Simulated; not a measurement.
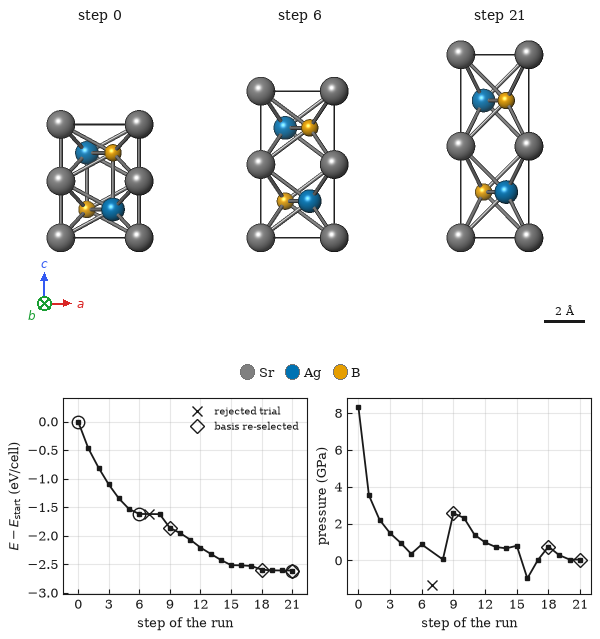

Frames of a relaxation of crystalline SrAgB (a generated structure, set up in P6_3/mmc) (coarse preliminary run), marked on the history of the run. The picture is a ball-and-stick view of the cell of the calculation, seen along the b axis.

Level of theory: DFT PBE, scalar-relativistic, plane waves, PAW. Set-up: plane-wave cutoff 420 eV; k-point mesh 6 × 6 × 4; occupations gaussian; smearing width 0.1 eV; no spin polarisation; cell and atoms relaxed; force threshold 0.04 eV/Å; at most 70 steps.

What happens along the run?

Over 17 accepted moves (21 points after the start) the energy falls by 2.609 eV per cell of the calculation. All forces vanish by symmetry, so only the cell relaxes. Pressure: 8.35 GPa at the start and 0.05 GPa at the end. The line search rejected the trial step at point 7 of the run, counted from 0. The SCF was repeated 3 times at an unchanged geometry on a basis and grid sized afresh for the cell, which shifted the energy by 0.241 eV per cell of the calculation at most. The atoms keep their places relative to the cell (all moves are under 0.005 Å). The drawn cell changes as follows: a = b 4.560 → 3.967 Å (−13.0 %), c 5.722 → 9.243 Å (+61.5 %); the volume changes by +22.2 %. Near-neighbour distances that change, for instance: Ag–B 2.861 → 4.622 Å, Sr–Sr 2.861 → 4.622 Å, Ag–B 2.633 → 2.290 Å, B–Sr 2.996 → 3.253 Å. Near contacts open: Sr–Sr (2.86 → 4.62 Å). The space group stays P6_3/mmc (No. 194). Energy changes below include the shifts from bases selected anew. From step 0 to 6: volume +13.7 %, energy −1.618 eV per cell of the calculation. From step 6 to 21: volume +7.5 %, energy −0.991 eV per cell of the calculation.

```json
{"step": "0", "E − E(0), meV/atom": "0.00", "pressure, GPa": "8.35", "volume, Å³/atom": "17.171", "note": ""}
{"step": "1", "E − E(0), meV/atom": "-78.33", "pressure, GPa": "3.53", "volume, Å³/atom": "18.359", "note": ""}
{"step": "2", "E − E(0), meV/atom": "-134.56", "pressure, GPa": "2.22", "volume, Å³/atom": "18.967", "note": ""}
{"step": "3", "E − E(0), meV/atom": "-183.54", "pressure, GPa": "1.48", "volume, Å³/atom": "19.417", "note": ""}
{"step": "4", "E − E(0), meV/atom": "-224.54", "pressure, GPa": "0.96", "volume, Å³/atom": "19.710", "note": ""}
{"step": "5", "E − E(0), meV/atom": "-255.52", "pressure, GPa": "0.36", "volume, Å³/atom": "19.871", "note": ""}
{"step": "6", "E − E(0), meV/atom": "-269.74", "pressure, GPa": "0.87", "volume, Å³/atom": "19.525", "note": ""}
{"step": "7", "E − E(0), meV/atom": "-268.62", "pressure, GPa": "-1.35", "volume, Å³/atom": "20.025", "note": "rejected"}
{"step": "8", "E − E(0), meV/atom": "-270.24", "pressure, GPa": "0.05", "volume, Å³/atom": "19.727", "note": ""}
{"step": "9", "E − E(0), meV/atom": "-310.35", "pressure, GPa": "2.57", "volume, Å³/atom": "19.727", "note": "same geometry, new basis"}
{"step": "10", "E − E(0), meV/atom": "-325.38", "pressure, GPa": "2.31", "volume, Å³/atom": "19.853", "note": ""}
{"step": "11", "E − E(0), meV/atom": "-344.81", "pressure, GPa": "1.39", "volume, Å³/atom": "20.194", "note": ""}
{"step": "12", "E − E(0), meV/atom": "-367.77", "pressure, GPa": "0.98", "volume, Å³/atom": "20.401", "note": ""}
{"step": "13", "E − E(0), meV/atom": "-386.07", "pressure, GPa": "0.73", "volume, Å³/atom": "20.523", "note": ""}
{"step": "14", "E − E(0), meV/atom": "-403.86", "pressure, GPa": "0.66", "volume, Å³/atom": "20.533", "note": ""}
{"step": "15", "E − E(0), meV/atom": "-419.14", "pressure, GPa": "0.80", "volume, Å³/atom": "20.476", "note": ""}
{"step": "16", "E − E(0), meV/atom": "-419.82", "pressure, GPa": "-0.97", "volume, Å³/atom": "20.989", "note": ""}
{"step": "17", "E − E(0), meV/atom": "-421.60", "pressure, GPa": "0.03", "volume, Å³/atom": "20.696", "note": ""}
{"step": "18", "E − E(0), meV/atom": "-432.36", "pressure, GPa": "0.76", "volume, Å³/atom": "20.696", "note": "same geometry, new basis"}
{"step": "19", "E − E(0), meV/atom": "-434.47", "pressure, GPa": "0.29", "volume, Å³/atom": "20.890", "note": ""}
{"step": "20", "E − E(0), meV/atom": "-434.74", "pressure, GPa": "0.05", "volume, Å³/atom": "20.992", "note": ""}
{"step": "21", "E − E(0), meV/atom": "-434.84", "pressure, GPa": "0.05", "volume, Å³/atom": "20.992", "note": "same geometry, new basis"}
```

The PBE cell relaxation behind this (6 atoms in its input) took 2.1 min of wall time on one thread of Intel Xeon Platinum 8259CL (Skylake/Cascade Lake), with a peak memory of 0.5 GiB. The command was `dft run input.yaml --threads 1 --pin off --max-ram 2560MiB --backend cpu --events-out ev --progress --plain --runs-dir out`. The host was shared, and the program was a development build.
